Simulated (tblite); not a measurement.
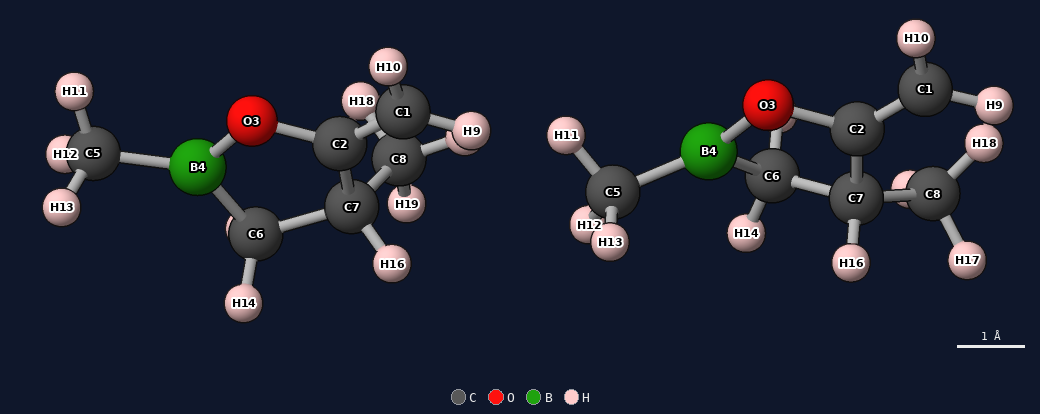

Two geometries of C$_{6}$H$_{11}$BO, drawn at one scale. One is the start of a relaxation, the other its converged end. A ball-and-stick model, seen from a free direction.

Method: tblite, GFN2-xTB geometry optimisation, gas phase. 

**Which one is relaxed?**

The left one is the relaxed one. Over 138 geometry steps the energy falls by 102.3 kJ/mol. The atom that moves furthest after the best rigid fit is an H atom (1.88 Å). Largest moves by element: H 1.88 Å, C 0.94 Å, O 0.27 Å, B 0.27 Å. Among the contacts that change: B–O 1.470 → 1.350 Å, C–O 1.430 → 1.370 Å, C–C 1.471 → 1.517 Å, C–H 1.131 → 1.087 Å. Among the angles between lasting bonds that change: O–B–C 130.3° → 121.7°, B–C–H 106.4° → 114.7°, H–C–H 113.0° → 106.4°. Among other motions, torsion angles change about C–C by about 60°, C–C by about 55°, B–C by about 50°.

Time and hardware: the GFN2-xTB geometry optimisation behind this (19 atoms in its input) took 1.5 s of wall time on one thread of Arm Neoverse N1, with a peak memory of 0.18 GiB. The host was shared with other jobs.
